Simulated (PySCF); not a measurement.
**SVWN5/cc-pVTZ run of BrF (bromine fluoride)**

What is the vertical ionisation energy of BrF (bromine fluoride) at SVWN5/cc-pVTZ? 

Program for the calculation: PySCF 2.14.0.

## (1) The structure to begin with

BrF: 2 atoms, total charge 0, spin state singlet. As SMILES, `FBr`. Geometry: relaxed at GFN2-xTB.

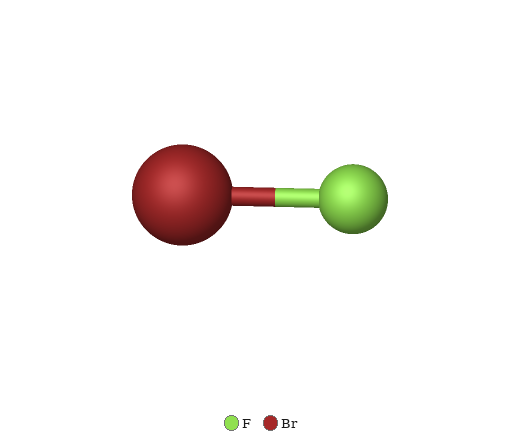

The structure, seen from a chosen angle (fluorine green, bromine red).

## (2) A single-point energy at SVWN5/cc-pVTZ

Contents of run.py:

```python
from pyscf import gto, dft

mol = gto.Mole()
mol.atom = [
    ('F', (0.000000, 0.000000, 0.000000)),
    ('Br', (0.000000, 0.000000, 1.799940)),
]
mol.verbose = 3
mol.max_memory = 1860
mol.spin = 0
mol.basis = 'cc-pvtz'
mol.build()

ks = dft.RKS(mol)
ks.xc = 'svwn'
ks.grids.level = 5
ks.conv_tol = 1e-10
ks.kernel()
if not ks.converged:
    ks = ks.newton().run(ks.mo_coeff, ks.mo_occ)

e_final = ks.e_tot
print('E(%s) = %.9f' % ('SVWN5', e_final))
```

Run with:

```bash
OMP_NUM_THREADS=1 python run.py
```

Output:

```text
converged SCF energy = -2669.84385961281
E(SVWN5) = -2669.843859613
```

Run time: 2.9 s. Hardware: 1 thread of Intel Xeon 6975P-C (Granite Rapids), shared host; peak memory 0.23 GiB.

## (3) The doublet cation

Contents of input.xyz:

```xyz
2

F      0.000000     0.000000     0.000000
Br     0.000000     0.000000     1.799940
```

Contents of run.py:

```python
from pyscf import gto, dft

molecule = gto.M(
    atom='input.xyz',
    max_memory=1860,
    basis='cc-pvtz',
    spin=1,
    verbose=3,
    charge=1,
)

mf = dft.UKS(molecule)
mf.xc = 'svwn'
mf.grids.level = 5
mf.conv_tol = 1e-10
mf.kernel()
if not mf.converged:
    mf = mf.newton().run(mf.mo_coeff, mf.mo_occ)

etot = mf.e_tot
print('E = %.10f Eh' % etot)
```

Run with:

```bash
OMP_NUM_THREADS=1 python run.py
```

Output:

```text
WARN: HOMO -0.597294687003864 >= LUMO -0.597178024391082

WARN: HOMO -0.59702390254246 >= LUMO -0.596924726799716

WARN: HOMO -0.59754404382363 >= LUMO -0.596653239747632

WARN: HOMO -0.597201639756385 >= LUMO -0.597063020232213

WARN: HOMO -0.596832670762561 >= LUMO -0.596622788301027

WARN: HOMO -0.597245836401295 >= LUMO -0.596564365657083

WARN: HOMO -0.597145013766086 >= LUMO -0.596824081318761

WARN: HOMO -0.597290634026231 >= LUMO -0.596604329073298

WARN: HOMO -0.597093516147944 >= LUMO -0.596166345694572

WARN: HOMO -0.59710535934455 >= LUMO -0.596802458317164

WARN: HOMO -0.59735203071947 >= LUMO -0.59646839414597

SCF not converged.
SCF energy = -2669.39981884794 after 50 cycles  <S^2> = 0.75126697  2S+1 = 2.0012666

WARN: HOMO -0.5943048612602703 > LUMO -0.5996521289820547 was found in the canonicalized orbitals.

converged SCF energy = -2669.40610862875  <S^2> = 0.75087954  2S+1 = 2.0008794
E = -2669.4061086287 Eh
```

Wall time 16 s (1 thread of Intel Xeon 6975P-C (Granite Rapids), shared host); peak memory 0.25 GiB.

## (4) Summary of results

Level: SVWN5/cc-pVTZ.

| quantity | value |
| --- | --- |
| singlet BrF: total energy | -2669.84386 Eh |
| singlet BrF: dipole moment | 1.42 D |
| singlet BrF: HOMO energy | -7.57 eV |
| singlet BrF: LUMO energy | -5.06 eV |
| singlet BrF: HOMO–LUMO gap | 2.51 eV |
| doublet cation: total energy | -2669.40611 Eh |
| doublet cation: HOMO energy (highest over α and β) | -16.17 eV |
| doublet cation: ⟨S²⟩ | 0.751 |
| vertical ionisation energy (to the doublet cation) | 11.912 eV |

In words: The vertical ionisation energy comes to 11.91 eV (275 kcal/mol). −ε(HOMO) before ionisation, 7.57 eV, is 4.34 eV below this ionisation energy.
